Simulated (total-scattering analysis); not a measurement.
# Liquid Al₅₀Cu₅₀: where atoms sit, and which

Liquid Al₅₀Cu₅₀ at 1560 K, in a periodic box of 600 atoms; classical molecular dynamics, EAM Al-Cu potential (Cai and Ye, Phys. Rev. B 54, 8398 (1996)). The density is 4.50 g/cm³. All curves are averages over 8.0 ps. How it was made: 600 atoms placed at random at 4.68 g/cm³, melted at 1830 K for 8 ps, cooled at 100 K/ps. Whether it lies above its melting point isn't tested.

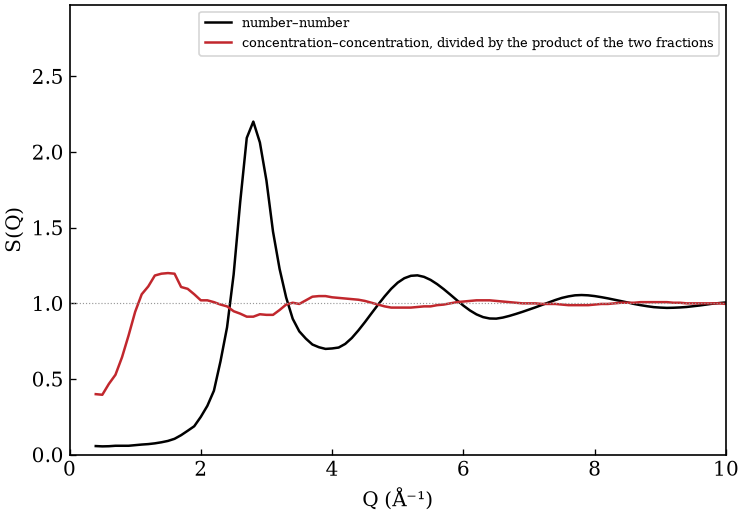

The number–number function only asks where atoms sit, not which kind they are. It is highest at 2.79 Å⁻¹. The concentration function asks how Al and Cu are spread over those places. It would be 1 at every Q in a random mix; here it lies between 0.40 and 1.20. Counted within 3.8 Å, 53 % of the neighbours of Al are Cu, which makes up 50 % of all atoms, and 54 % of those of Cu are Al (50 % of all atoms): unlike neighbours are preferred.

Values given without a source come from calculations.

The run (LAMMPS, dynamics of 12919 steps in all, AlCu, 600 atoms) took 18 s on 1 thread of Arm Neoverse V1, shared host.
